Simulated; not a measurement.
# Platinum, diamond: HSE06 at the PBE geometry

Aim: see what exact exchange does to the levels, and what it costs. Spin polarisation is left out. The cell comes from an earlier PBE relaxation. Exact exchange is dear, so the k-mesh is coarse, and PBE is run on the same mesh for comparison.

Computed with an electronic-structure code (DFT, plane waves (420 eV) with PBE-made PAW files, scalar-relativistic; functionals as named at each step, unless a step says otherwise).

### 1 The starting structure

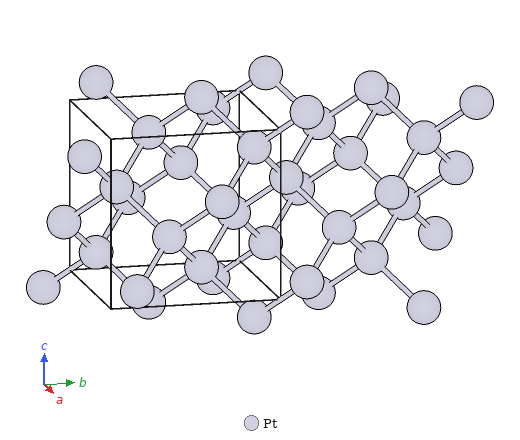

Start, viewed slightly off an axis; platinum light grey. 1×2×1 conventional cells are drawn; the run uses a primitive one. Any atoms on the faces are drawn again on the opposite ones, and bonded neighbours outside are added.

As a file:

```cif
data_structure
_symmetry_space_group_name_H-M 'Fd-3m:1'
_symmetry_Int_Tables_number 227
_cell_length_a 5.7798
_cell_length_b 5.7798
_cell_length_c 5.7798
_cell_angle_alpha 90.000
_cell_angle_beta 90.000
_cell_angle_gamma 90.000
_cell_volume 193.08
loop_
_atom_site_label
_atom_site_type_symbol
_atom_site_symmetry_multiplicity
_atom_site_Wyckoff_symbol
_atom_site_fract_x
_atom_site_fract_y
_atom_site_fract_z
_atom_site_occupancy
Pt1 Pt 8 b 0.75000 0.75000 0.75000 1
```

### 2 PBE on the coarse mesh

The run with PBE.

Input file input.yaml:

```yaml
crystal:
  lattice:
    - [0.0, 2.8898829689, 2.8898829689]
    - [2.8898829689, 0.0, 2.8898829689]
    - [2.8898829689, 2.8898829689, 0.0]
  atoms:
    - { symbol: Pt, position: [0.125, 0.125, 0.125] }
    - { symbol: Pt, position: [0.875, 0.875, 0.875] }
hamiltonian:
  xc: pbe
  pseudopotentials:
    kind: paw
    paw:
      Pt: "pseudopotentials/Pt.paw"
basis:
  ecutwfc: 420
  fft_grid_basis: typed
kpoints:
  mp_grid: { grid: [5, 5, 5], shift: [0, 0, 0] }
magnetization:
  spin_polarized: false
scf:
  occupations: { method: fermi_dirac, width: 0.1 }
```

The run is started by

```bash
> dft run input.yaml --threads 4 --pin off --max-ram 8192MiB --backend cpu --events-out ev --progress --plain --runs-dir out
```

Output, shortened:

```text
Warning: RAYON_NUM_THREADS=4 ignored (pool sized by the plan → 4); use --threads N
[...]
Pseudopotentials: kind: paw
Pseudopotential: Pt, paw, valence charge 18, recommended cutoff 420 eV (normal), <dir>
Functional definition: PBE
[...]
Crystal: 2 atoms, lattice volume = 48.269 Å³
Basis set: ecut = 420 eV, 941 PW (Γ)
Bands: 22, of which v1, the nominal top of the filled ones, is band 18 counted from 1 (17 counted from 0)
Symmetry: 48 space group operations
Space group: Fd-3m (ITA 227), of the structure as read, at distance tolerance 3.6e-5 Å
k-points: 10 of 125
[...]
SCF iter   1: F=—  HF=-25043.944752 eV  |F-HF|=—  |Δ(HF+E_count)|=         —  Δρ=5.84e-3  dr2=1.01e-2  ethr=1.77e-3  ⟨swp⟩=5.4  Hψ=922  notcnv=0
[...]
SCF iter   6: F=-25043.945253 eV  HF=-25043.945253 eV  |F-HF|=8.48e-10  |Δ(HF+E_count)|=   2.20e-8  Δρ=1.60e-6  dr2=1.21e-9  ethr=2.78e-10  ⟨swp⟩=2.0  Hψ=444  notcnv=0
[...]
SCF converged after 6 iterations
Free energy (F): -25043.945253 eV
[...]
E sigma→0 (E₀):  -25043.860510 eV
Entropy (-TS):   -0.169486 eV (-84.743 meV/atom)
Fermi energy:    12.529427 eV
[...]
```

Wall time 0.41 s (4 threads of Arm Neoverse N1, shared host); peak memory 0.27 GiB.

### 3 HSE06 on the coarse mesh

The run with HSE06.

Changes to input.yaml since step 2:

```diff
@@ -9,3 +9,3 @@
 hamiltonian:
-  xc: pbe
+  xc: hse06
   pseudopotentials:
```

The run is started by

```bash
> dft run input.yaml --threads 4 --pin off --max-ram 8192MiB --backend cpu --events-out ev --progress --plain --runs-dir out
```

Output, shortened:

```text
Warning: RAYON_NUM_THREADS=4 ignored (pool sized by the plan → 4); use --threads N
[...]
[... 2 set-up lines as earlier in the session ...]
Functional definition: HSE06
[...]
Crystal: 2 atoms, lattice volume = 48.269 Å³
Basis set: ecut = 420 eV, 941 PW (Γ)
Bands: 22, of which v1, the nominal top of the filled ones, is band 18 counted from 1 (17 counted from 0)
[... 2 set-up lines as earlier in the session ...]
k-points: 10 of 125
[...]
SCF iter   1: F=—  HF=-25043.961768 eV  |F-HF|=—  |Δ(HF+E_count)|=         —  Δρ=9.11e-3  dr2=3.85e-2  ethr=1.77e-3  ⟨swp⟩=7.4  Hψ=898  notcnv=0
[...]
Frozen-core exchange: fock
[...]
SCF 2 stopped early in 7 iterations: F = -25047.612514 eV  dr2 = 9.74e-6
hybrid outer 1: dexx = +1.979e-2 eV, tail = 6.29e-5 eV
[...]
Frozen-core exchange: fock
[...]
hybrid outer 2: dexx = +2.070e-6 eV, tail = 7.27e-8 eV, Δε = 3.48e-3 eV (about 1.23e-4 eV left of the loop's levels)
hybrid SCF converged: 2 outer / 12 inner (+8 warm-up), last move |dexx| = 2.07e-6 eV, tail = 7.27e-8 eV
Stability not checked: this state was not tested for a lower state beside it, because the functional holds exact exchange (a hybrid, or Hartree-Fock), whose exchange loop this test does not read (fock_operator; see scf.lower_state_search)
Free energy (F): -25047.612480 eV
Frozen-core exchange: fock
[...]
E sigma→0 (E₀):  -25047.531484 eV
Entropy (-TS):   -0.161992 eV (-80.996 meV/atom)
Fermi energy:    12.099965 eV
[...]
--- Band table (eV; the first three rows and the last of 10) ---
  k-point 0: bands = ["-90.4350", "-90.3254", "-43.5280", "-43.5280", "-43.5280", "-43.0775", "-43.0775", "-43.0775", "4.7180", "6.9345", "6.9345", "7.2007", "7.2007", "7.2007", "9.9869", "9.9869", "9.9869", "11.7535", "11.7535", "23.6066"]
[...]
  guard bands above this table: 2 of the run's 22 bands. The solve was not asked for them (output.publish_guard_bands: true or output.eigenvalues: true publishes all)
```

Run time: 7.4 s. Hardware: 4 threads of Arm Neoverse N1, shared host; peak memory 0.83 GiB.

### 4 Side by side

```csv
functional,gap on the mesh,Fermi energy (eV),SCF cycles,exchange loops,CPU time
PBE,none (levels filled in part),12.529,6,-,1 s
HSE06,none (levels filled in part),12.100,20,2,22 s
```

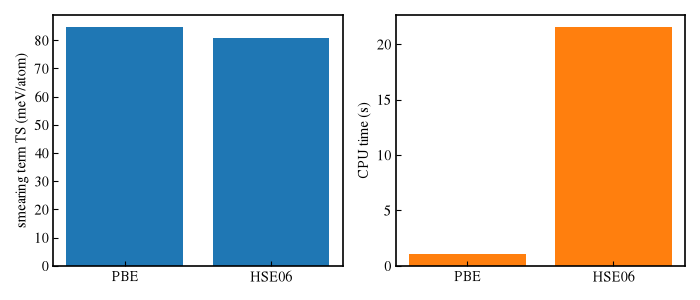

Smearing term and CPU time by functional.

### 5 What came out

| quantity | value |
| --- | --- |
| PBE: gap | none (levels filled in part) |
| HSE06: gap | none (levels filled in part) |
| HSE06: SCF cycles, exchange loops | 20, 2 |
| HSE06: CPU time over that of PBE | 21 |

**Reading.** Neither PBE nor HSE06 shows a clean gap on this mesh. The hybrid took 21 times as much CPU time as PBE on the same settings. HSE06 needed 2 outer loops of the exchange operator. The total energies in the logs cannot be compared from one functional to another.
